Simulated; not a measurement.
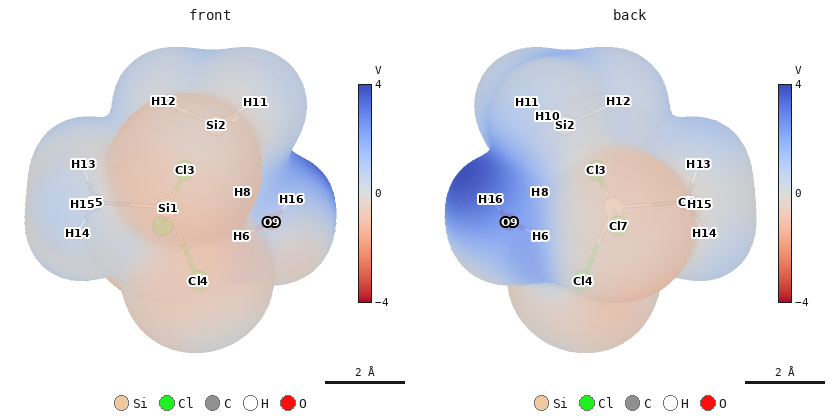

CH₃Cl₃Si···H₃Si···H₂O···H. The molecular electrostatic potential painted on the density surface at 0.002 e/bohr³, seen from the front and from behind; red is negative and blue positive.

A transition-state structure; geometry: PBE0-D4/def2-TZVP.

The calculation used an electronic-structure code, RKS PBE0-D4/def2-TZVPP.

```xyz
16

Si    0.0695   -0.7669   -0.4987
Si   -0.6102    0.5645    1.5356
Cl   -0.4290   -2.3262    0.9270
Cl    1.9385   -1.4595   -1.0179
C    -1.2895   -1.1165   -1.7196
H     1.9616    1.4282   -0.2011
Cl    0.4307    1.3366   -1.5166
H     1.0966    0.4943    0.8504
O     2.1934    1.1298    0.7266
H    -0.3971    2.0407    1.6264
H    -0.4261   -0.0495    2.8688
H    -1.9727    0.3493    0.9896
H    -2.1888   -0.5664   -1.4338
H    -0.9864   -0.7871   -2.7131
H    -1.5146   -2.1831   -1.7151
H     2.1242    1.9118    1.2914
```

### Where is the surface potential most negative and most positive?

The most negative region (about −0.9 V) lies over Cl3, Cl4 and Cl7, the most positive (about +3.9 V) over H16.

The PBE0-D4/def2-TZVPP run behind this (16 atoms in its input) took 15 s (wall time) on one NVIDIA H100 GPU, with 4 threads of AMD EPYC 7R13. Launch command: `dft run in.yaml --threads 4 --pin off --events-out ev --progress --plain --max-ram 66560MiB --backend cuda --devices 0, --max-vram 37GiB`. The host and GPU were shared, and the program was a development build.
